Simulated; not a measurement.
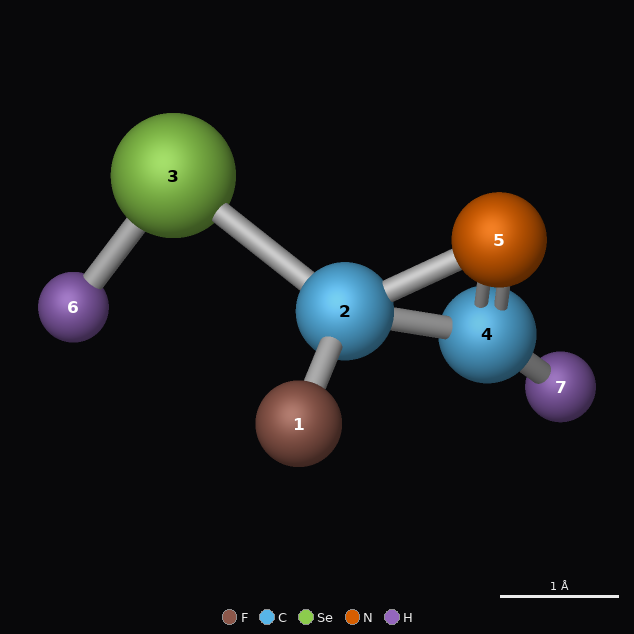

The atoms are numbered. The geometry was computed by an optimisation with PBE0-D4/def2-TZVP.

Which atoms are bonded, and how long are the bonds?

```tsv
bond	length (Å)	order
F1–C2	1.360	single
C2–Se3	1.927	single
C2–C4	1.417	single
C2–N5	1.466	single
Se3–H6	1.469	single
C4–N5	1.262	double
C4–H7	1.082	single
```

Time and hardware: a run of the PBE0-D4/def2-TZVP relaxation behind this (7 atoms in its input) needed 24 s on 4 threads of Arm Neoverse V1. The host was shared, so the time is rough. The program was a development build.
